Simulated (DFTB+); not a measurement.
**Geometry relaxation, with input and output: GeSi$_{2}$H$_{8}$S (part 4 of 4)**

Continued. System: GeSi$_{2}$H$_{8}$S. Method: GFN2-xTB, R-SCC, dispersion built in (DFTB+ 25.1). The geometry: force field.

### The program's output, continued
```
 iSCC Total electronic   Diff electronic      SCC error
    1   -0.12819989E+02    0.00000000E+00    0.40343819E-01
    2   -0.12819965E+02   -0.54906297E-03    0.35648805E-01
    3   -0.12819890E+02    0.23576355E-04    0.46036643E-02
    4   -0.12819890E+02    0.75566727E-04    0.33180112E-02
    5   -0.12819886E+02    0.17773316E-06    0.24929881E-02
    6   -0.12819884E+02    0.32086261E-05    0.21153754E-02
    7   -0.12819876E+02    0.26441231E-05    0.73693924E-03
    8   -0.12819874E+02    0.77715559E-05    0.51428055E-03
    9   -0.12819870E+02    0.22906248E-05    0.21146503E-03
   10   -0.12819868E+02    0.38017403E-05    0.12201477E-03
   11   -0.12819868E+02    0.14982900E-05    0.44215320E-04
   12   -0.12819868E+02    0.73364458E-06    0.61351788E-05

Total Energy:                      -12.7461136452 H         -346.8394 eV
Extrapolated to 0K:                -12.7461136452 H         -346.8394 eV
Total Mermin free energy:          -12.7461136452 H         -346.8394 eV
Force related energy:              -12.7461136452 H         -346.8394 eV

Maximal force component:             0.417518E-02
Averaged force norm:                 0.235912E-02

--------------------------------------------------------------------------------

***  Geometry step: 33

 iSCC Total electronic   Diff electronic      SCC error
    1   -0.12819593E+02    0.00000000E+00    0.23255751E-01
    2   -0.12819609E+02    0.27459444E-03    0.20502894E-01
    3   -0.12819651E+02   -0.16412820E-04    0.26476646E-02
    4   -0.12819652E+02   -0.41758602E-04    0.19287079E-02
    5   -0.12819654E+02   -0.46289584E-06    0.14719524E-02
    6   -0.12819656E+02   -0.26890521E-05    0.12343401E-02
    7   -0.12819661E+02   -0.17349900E-05    0.42607800E-03
    8   -0.12819662E+02   -0.46853400E-05    0.29153896E-03
    9   -0.12819664E+02   -0.13853542E-05    0.10944008E-03
   10   -0.12819665E+02   -0.23025491E-05    0.70155136E-04
   11   -0.12819666E+02   -0.67732563E-06    0.25482213E-04
   12   -0.12819666E+02   -0.41656675E-06    0.35139614E-05

Total Energy:                      -12.7461570787 H         -346.8406 eV
Extrapolated to 0K:                -12.7461570787 H         -346.8406 eV
Total Mermin free energy:          -12.7461570787 H         -346.8406 eV
Force related energy:              -12.7461570787 H         -346.8406 eV

Maximal force component:             0.214976E-02
Averaged force norm:                 0.138171E-02

--------------------------------------------------------------------------------

***  Geometry step: 34

 iSCC Total electronic   Diff electronic      SCC error
    1   -0.12818991E+02    0.00000000E+00    0.53417985E-01
    2   -0.12818993E+02    0.67461061E-03    0.38729536E-01
    3   -0.12818926E+02   -0.24515256E-05    0.11565585E-01
    4   -0.12818885E+02    0.67907441E-04    0.43303179E-02
    5   -0.12818885E+02    0.41043282E-04    0.31657616E-02
    6   -0.12818896E+02   -0.44661611E-06    0.21262550E-02
    7   -0.12818904E+02   -0.10946731E-04    0.79453487E-03
    8   -0.12818904E+02   -0.84794842E-05    0.23358938E-03
    9   -0.12818903E+02    0.69250398E-06    0.16302303E-03
   10   -0.12818903E+02    0.32015113E-06    0.67426425E-04
   11   -0.12818903E+02    0.19946405E-06    0.22735507E-04
   12   -0.12818903E+02   -0.42164400E-07    0.64835397E-05

Total Energy:                      -12.7460681538 H         -346.8382 eV
Extrapolated to 0K:                -12.7460681538 H         -346.8382 eV
Total Mermin free energy:          -12.7460681538 H         -346.8382 eV
Force related energy:              -12.7460681538 H         -346.8382 eV

Maximal force component:             0.465745E-02
Averaged force norm:                 0.285945E-02

--------------------------------------------------------------------------------

***  Geometry step: 35

 iSCC Total electronic   Diff electronic      SCC error
    1   -0.12819363E+02    0.00000000E+00    0.33556590E-01
    2   -0.12819373E+02   -0.45985731E-03    0.23986488E-01
    3   -0.12819418E+02   -0.96915461E-05    0.78421976E-02
    4   -0.12819443E+02   -0.45252579E-04    0.27149072E-02
    5   -0.12819444E+02   -0.24668549E-04    0.19323750E-02
    6   -0.12819437E+02   -0.80835572E-06    0.13298822E-02
    7   -0.12819432E+02    0.60900718E-05    0.46160004E-03
    8   -0.12819433E+02    0.53802550E-05    0.14559485E-03
    9   -0.12819433E+02   -0.88341388E-06    0.97374147E-04
   10   -0.12819433E+02   -0.14278580E-06    0.42561313E-04
   11   -0.12819433E+02   -0.17301071E-06    0.13945402E-04
   12   -0.12819433E+02    0.24047315E-07    0.35499230E-05

Total Energy:                      -12.7462061796 H         -346.8419 eV
Extrapolated to 0K:                -12.7462061796 H         -346.8419 eV
Total Mermin free energy:          -12.7462061796 H         -346.8419 eV
Force related energy:              -12.7462061796 H         -346.8419 eV

Maximal force component:             0.890613E-03
Averaged force norm:                 0.665364E-03

Geometry converged

--------------------------------------------------------------------------------
--------------------------------------------------------------------------------
Pre-SCC initialisation                 +       0.05 (  8.6%)       0.05 (  8.5%)
SCC                                    +       0.43 ( 75.8%)       0.45 ( 76.1%)
Post-SCC processing                    +       0.09 ( 15.4%)       0.09 ( 15.1%)
--------------------------------------------------------------------------------
Missing                                +       0.00 (  0.3%)       0.00 (  0.3%)
Total                                  =       0.56 (100.0%)       0.59 (100.0%)
--------------------------------------------------------------------------------
```

### Trajectory as extended XYZ (Å, eV, eV/Å), 17 of the 36 frames kept, from step=0 to step=35
```
12
Properties=species:S:1:pos:R:3 step=0 energy=-346.41316
Si   -1.8453    0.5143    0.2681
Si   -0.3785   -0.9571    0.8850
S     1.4614    0.0145    1.3107
Ge    2.0845    0.2706   -0.8270
H    -3.1876   -0.1136    0.0399
H    -2.0228    1.5988    1.3024
H    -1.4490    1.1956   -0.9980
H    -0.1599   -1.9451   -0.1772
H    -0.8559   -1.6059    2.1442
H     3.4418    0.8495   -0.9164
H     1.9580   -1.1159   -1.5147
H     1.0301    1.2392   -1.4831
12
Properties=species:S:1:pos:R:3 step=2 energy=-346.64846
Si   -1.9118    0.5806    0.2476
Si   -0.3583   -1.0169    0.9125
S     1.4837    0.0182    1.3035
Ge    2.0521    0.2663   -0.8249
H    -3.1737   -0.1059    0.0417
H    -2.0227    1.5871    1.2886
H    -1.4552    1.1928   -0.9901
H    -0.1557   -1.9504   -0.1728
H    -0.8413   -1.6034    2.1331
H     3.4500    0.8512   -0.9163
H     1.9625   -1.1008   -1.5109
H     1.0472    1.2262   -1.4782
12
Properties=species:S:1:pos:R:3 step=4 energy=-346.69973
Si   -1.9261    0.5966    0.2466
Si   -0.3856   -1.0120    0.9089
S     1.5159    0.0169    1.2932
Ge    2.0266    0.2679   -0.8187
H    -3.1788   -0.0990    0.0388
H    -2.0308    1.5925    1.2832
H    -1.4650    1.2015   -0.9960
H    -0.1429   -1.9760   -0.1742
H    -0.8204   -1.6193    2.1470
H     3.4419    0.8445   -0.9150
H     1.9696   -1.0754   -1.5065
H     1.0722    1.2066   -1.4735
12
Properties=species:S:1:pos:R:3 step=7 energy=-346.76951
Si   -1.9162    0.5895    0.2469
Si   -0.3939   -0.9987    0.8986
S     1.5042   -0.0157    1.2942
Ge    2.0531    0.2699   -0.8073
H    -3.1993   -0.0864    0.0312
H    -2.0501    1.6164    1.2830
H    -1.4855    1.2209   -1.0083
H    -0.1313   -1.9937   -0.1455
H    -0.7761   -1.6367    2.1510
H     3.4172    0.8304   -0.9116
H     1.9772   -1.0571   -1.5125
H     1.0774    1.2061   -1.4858
12
Properties=species:S:1:pos:R:3 step=9 energy=-346.77300
Si   -1.9183    0.5926    0.2472
Si   -0.3928   -1.0014    0.9006
S     1.4989   -0.0259    1.2952
Ge    2.0580    0.2704   -0.8048
H    -3.2031   -0.0816    0.0294
H    -2.0554    1.6207    1.2800
H    -1.4920    1.2261   -1.0110
H    -0.1285   -1.9975   -0.1357
H    -0.7617   -1.6393    2.1476
H     3.4132    0.8275   -0.9106
H     1.9794   -1.0528   -1.5148
H     1.0791    1.2059   -1.4892
12
Properties=species:S:1:pos:R:3 step=11 energy=-346.78186
Si   -1.9420    0.6144    0.2369
Si   -0.4126   -1.0013    0.8895
S     1.4904   -0.0960    1.3044
Ge    2.0117    0.2638   -0.7887
H    -3.2250   -0.0317    0.0160
H    -2.1025    1.6557    1.2506
H    -1.5543    1.2653   -1.0176
H    -0.1022   -2.0459   -0.0656
H    -0.6434   -1.6780    2.1517
H     3.4441    0.8294   -0.8995
H     2.0020   -1.0229   -1.5390
H     1.1106    1.1922   -1.5047
12
Properties=species:S:1:pos:R:3 step=13 energy=-346.80617
Si   -1.9388    0.6119    0.2353
Si   -0.4380   -0.9876    0.8846
S     1.5175   -0.0830    1.3057
Ge    2.0442    0.2717   -0.7856
H    -3.2327   -0.0301    0.0147
H    -2.1061    1.6592    1.2486
H    -1.5595    1.2681   -1.0159
H    -0.1007   -2.0671   -0.0801
H    -0.6421   -1.6884    2.1723
H     3.4286    0.8235   -0.8900
H     2.0025   -1.0352   -1.5484
H     1.1018    1.2018   -1.5072
12
Properties=species:S:1:pos:R:3 step=15 energy=-346.81781
Si   -1.9491    0.6201    0.2359
Si   -0.4190   -1.0143    0.8993
S     1.5189   -0.0737    1.2983
Ge    2.0617    0.2666   -0.7932
H    -3.2374   -0.0336    0.0151
H    -2.1045    1.6574    1.2484
H    -1.5564    1.2691   -1.0188
H    -0.1097   -2.0601   -0.0817
H    -0.6494   -1.6799    2.1661
H     3.4233    0.8230   -0.8837
H     2.0019   -1.0373   -1.5484
H     1.0965    1.2075   -1.5034
12
Properties=species:S:1:pos:R:3 step=18 energy=-346.82500
Si   -1.9513    0.6106    0.2352
Si   -0.4034   -1.0185    0.9007
S     1.5212   -0.0710    1.2824
Ge    2.0507    0.2578   -0.8091
H    -3.2542   -0.0287    0.0128
H    -2.1140    1.6688    1.2481
H    -1.5655    1.2789   -1.0236
H    -0.1200   -2.0685   -0.0786
H    -0.6420   -1.6849    2.1813
H     3.4428    0.8311   -0.8685
H     2.0078   -1.0371   -1.5562
H     1.1047    1.2064   -1.4904
12
Properties=species:S:1:pos:R:3 step=20 energy=-346.83005
Si   -1.9457    0.6048    0.2385
Si   -0.4123   -1.0048    0.9024
S     1.5191   -0.0719    1.2798
Ge    2.0574    0.2651   -0.8098
H    -3.2524   -0.0265    0.0136
H    -2.1142    1.6636    1.2430
H    -1.5683    1.2757   -1.0178
H    -0.1224   -2.0723   -0.0815
H    -0.6413   -1.6829    2.1822
H     3.4408    0.8296   -0.8659
H     2.0098   -1.0421   -1.5620
H     1.1064    1.2066   -1.4884
12
Properties=species:S:1:pos:R:3 step=22 energy=-346.83298
Si   -1.9486    0.6044    0.2387
Si   -0.4144   -1.0088    0.9024
S     1.5191   -0.0723    1.2769
Ge    2.0630    0.2625   -0.8119
H    -3.2509   -0.0234    0.0144
H    -2.1158    1.6604    1.2385
H    -1.5721    1.2736   -1.0132
H    -0.1278   -2.0698   -0.0768
H    -0.6381   -1.6792    2.1812
H     3.4425    0.8296   -0.8621
H     2.0130   -1.0414   -1.5665
H     1.1069    1.2094   -1.4878
12
Properties=species:S:1:pos:R:3 step=24 energy=-346.83311
Si   -1.9493    0.6035    0.2390
Si   -0.4151   -1.0092    0.9028
S     1.5193   -0.0724    1.2750
Ge    2.0653    0.2620   -0.8134
H    -3.2513   -0.0219    0.0146
H    -2.1170    1.6596    1.2365
H    -1.5743    1.2734   -1.0116
H    -0.1302   -2.0702   -0.0753
H    -0.6362   -1.6784    2.1819
H     3.4436    0.8297   -0.8597
H     2.0145   -1.0418   -1.5690
H     1.1076    1.2104   -1.4868
12
Properties=species:S:1:pos:R:3 step=26 energy=-346.83419
Si   -1.9506    0.6002    0.2397
Si   -0.4158   -1.0096    0.9021
S     1.5180   -0.0745    1.2706
Ge    2.0653    0.2579   -0.8162
H    -3.2544   -0.0210    0.0151
H    -2.1199    1.6595    1.2356
H    -1.5778    1.2720   -1.0100
H    -0.1374   -2.0695   -0.0712
H    -0.6323   -1.6746    2.1844
H     3.4502    0.8309   -0.8552
H     2.0201   -1.0389   -1.5754
H     1.1115    1.2123   -1.4856
12
Properties=species:S:1:pos:R:3 step=28 energy=-346.83664
Si   -1.9564    0.5955    0.2438
Si   -0.4193   -1.0036    0.9070
S     1.5132   -0.0837    1.2627
Ge    2.0731    0.2583   -0.8197
H    -3.2661   -0.0250    0.0171
H    -2.1265    1.6591    1.2392
H    -1.5826    1.2670   -1.0118
H    -0.1566   -2.0739   -0.0680
H    -0.6243   -1.6617    2.1921
H     3.4597    0.8287   -0.8459
H     2.0374   -1.0322   -1.5966
H     1.1252    1.2164   -1.4860
12
Properties=species:S:1:pos:R:3 step=31 energy=-346.83995
Si   -1.9688    0.5963    0.2450
Si   -0.4256   -1.0035    0.9083
S     1.5141   -0.0917    1.2565
Ge    2.0850    0.2588   -0.8236
H    -3.2744   -0.0293    0.0204
H    -2.1330    1.6567    1.2428
H    -1.5877    1.2591   -1.0114
H    -0.1774   -2.0764   -0.0635
H    -0.6174   -1.6483    2.2026
H     3.4668    0.8250   -0.8365
H     2.0558   -1.0237   -1.6183
H     1.1395    1.2218   -1.4884
12
Properties=species:S:1:pos:R:3 step=33 energy=-346.84060
Si   -1.9773    0.5970    0.2457
Si   -0.4299   -1.0035    0.9091
S     1.5148   -0.0971    1.2523
Ge    2.0931    0.2591   -0.8263
H    -3.2800   -0.0321    0.0227
H    -2.1374    1.6552    1.2452
H    -1.5911    1.2538   -1.0111
H    -0.1915   -2.0781   -0.0604
H    -0.6128   -1.6393    2.2097
H     3.4715    0.8224   -0.8301
H     2.0684   -1.0179   -1.6329
H     1.1491    1.2255   -1.4900
12
Properties=species:S:1:pos:R:3 step=35 energy=-346.84194
Si   -1.9829    0.5972    0.2462
Si   -0.4372   -1.0028    0.9095
S     1.5191   -0.1014    1.2465
Ge    2.0951    0.2555   -0.8288
H    -3.2846   -0.0350    0.0253
H    -2.1421    1.6538    1.2475
H    -1.5948    1.2485   -1.0103
H    -0.2036   -2.0806   -0.0583
H    -0.6108   -1.6316    2.2169
H     3.4802    0.8220   -0.8246
H     2.0795   -1.0099   -1.6436
H     1.1587    1.2293   -1.4925
```

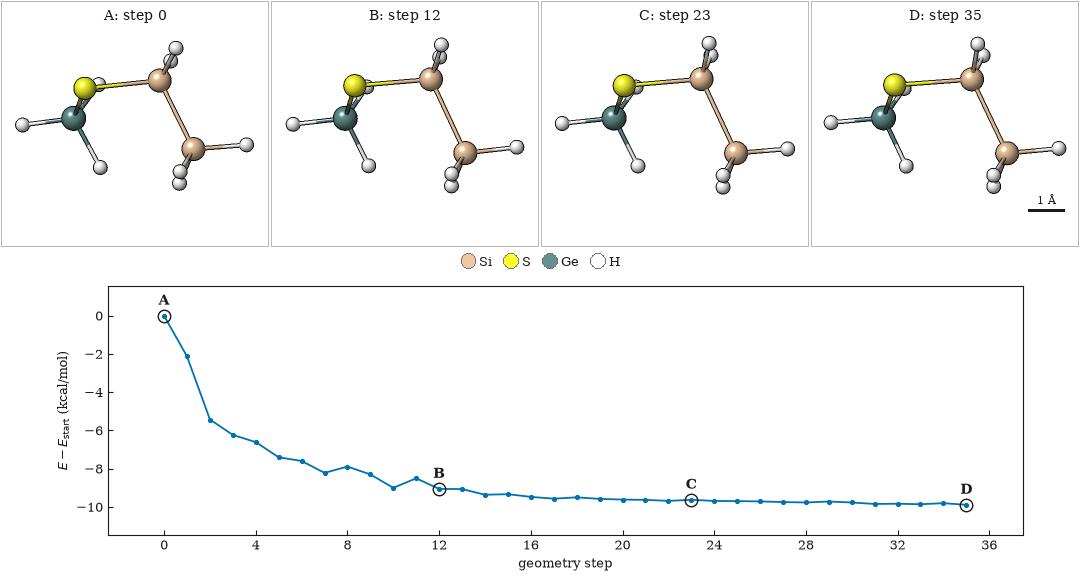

Frames of the relaxation (ball-and-stick view, seen at a tilt) above the curves, on which the letters mark them (steps are counted from 0).

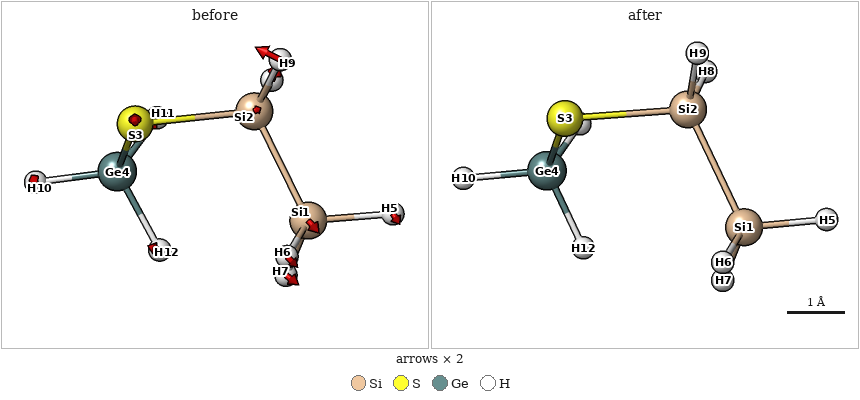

Before (left) and after (right) the relaxation, at one scale (ball-and-stick view, seen at a tilt). The red arrows give the displacements, magnified 2 times. H9 moves most after the best rigid fit: 0.26 Å. By element the largest moves are H 0.26 Å, Si 0.16 Å, S 0.14 Å, Ge 0.02 Å. Distances before and after: Si1–Si2 2.167 → 2.321 Å, Ge4–H12 1.575 → 1.505 Å, S3–Ge4 2.241 → 2.183 Å, Si2–S3 2.124 → 2.180 Å. Among the angles that change: Si1–Si2–H9 108.6° → 118.2°, S3–Si2–H9 107.8° → 98.4°, S3–Ge4–H12 106.3° → 111.1°. Over 35 geometry steps the energy falls by 9.89 kcal/mol. (Atoms are counted from 1 in the order of the input.)

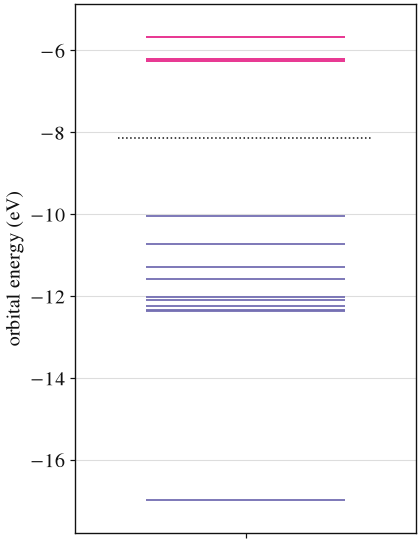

Orbital energies near the frontier; the dotted line parts filled from empty levels, and levels within 0.02 eV of each other stand side by side. Highest filled −10.04 eV, lowest empty −6.26 eV, 3.78 eV apart.

The run was set up as follows.

### Input file (dftb_in.hsd)
```
Geometry = GenFormat {
  <<< "geo.gen"
}
Driver = ConjugateGradient {
  MovedAtoms = 1:-1
  MaxForceComponent = 0.001
  MaxSteps = 100
  AppendGeometries = Yes
}
Hamiltonian = xTB {
  Method = "GFN2-xTB"
  Charge = 0
}
Analysis = {
  PrintForces = Yes
}
Options = {
  WriteResultsTag = Yes
}
InputVersion = 25.1
```

### File geo.gen
```
12 C
Si S Ge H
   1  1     -1.845300      0.514300      0.268100
   2  1     -0.378500     -0.957100      0.885000
   3  2      1.461400      0.014500      1.310700
   4  3      2.084500      0.270600     -0.827000
   5  4     -3.187600     -0.113600      0.039900
   6  4     -2.022800      1.598800      1.302400
   7  4     -1.449000      1.195600     -0.998000
   8  4     -0.159900     -1.945100     -0.177200
   9  4     -0.855900     -1.605900      2.144200
  10  4      3.441800      0.849500     -0.916400
  11  4      1.958000     -1.115900     -1.514700
  12  4      1.030100      1.239200     -1.483100
```

Command:
```bash
dftb+ > dftb.out
```

### Summary

| quantity | value |
| --- | --- |
| outcome | converged |
| Mermin free energy | −12.746206 hartree |
| basis functions | 44 |
| largest force | 0.049 eV/Å |
| HOMO | −10.04 eV |
| LUMO | −6.26 eV |
| dipole moment | 2.96 D |
| hardware | 1 thread of Intel Xeon @ 2.90GHz (Ice Lake), 32 GiB of memory available, shared host |
| wall time | 0.65 s |
| peak memory | 0.071 GiB |

Settings noted for this run: optimiser.
